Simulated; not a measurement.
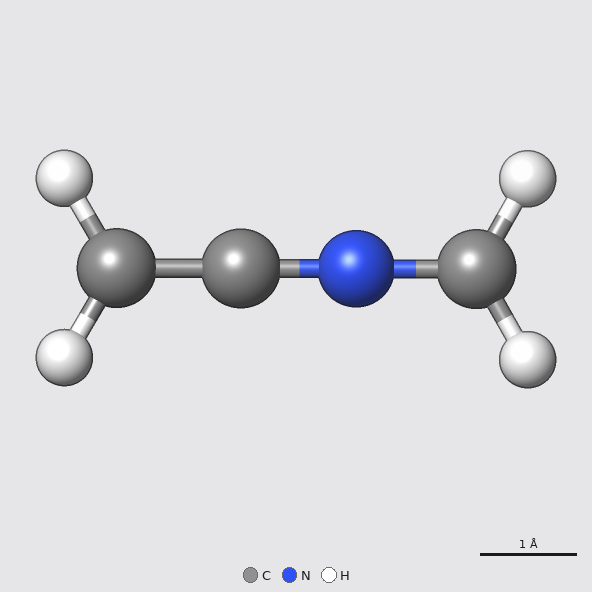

Rendered structure (ball-and-stick style). Every bond is drawn as one stick, whatever its order.

The species has charge +1 and is a spin singlet. The computed structure is the end point of a PBE0-D4/def2-TZVP optimisation. No frequency run is at hand to confirm it as a minimum.

Identify the structure.

Formula C3H4N(+). All atoms lie on one plane. Coordination: 2 C trigonal planar; 1 C linear; 1 N linear.

Time and hardware: the PBE0-D4/def2-TZVP run behind this (8 atoms in its input) needed 23 s of wall time on 2 threads of Arm Neoverse V2. The host was shared, and the program was a development build.
